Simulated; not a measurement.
# States layer by layer in Na/Nb(110)

The density of states of Na/Nb(110), projected onto the atoms of each layer (RPBE, 6 × 6 k-points in the plane). Symbols along the top name the layers, the dashed line is the Fermi level. The brightest or darkest 1 % of values share one colour.

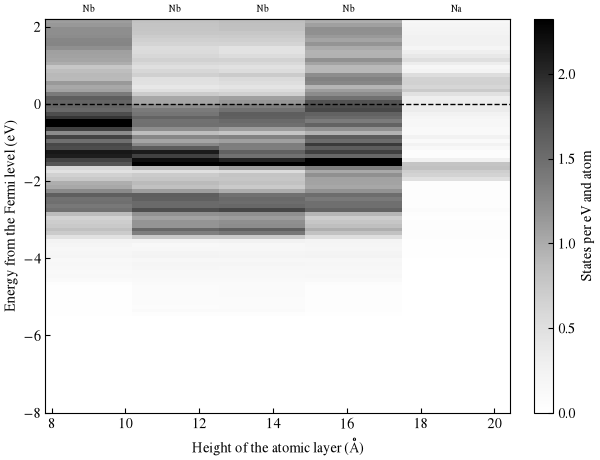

The filled Na states in this window gather around −1.6 eV: 66 % of them lie within 0.75 eV of it. Within 1 eV of the Fermi level the Nb layer at 9.0 Å has the most states, 1.48 per eV and atom, and the Na layer at 19.0 Å the fewest, 0.34. There is one Na atom to 15.4 Å² of surface. Na sits on the upper face alone. The lower face is bare. Only some of the empty bands were computed, so the map stops below the last of them and may lack states near its top.

Measured cost: 9.1 min on 4 threads of Arm Neoverse N1, shared host (relaxation of atoms and DOS, RPBE, NaNb8, 18 atoms, k-mesh 6×6×1, cutoff 420 eV).
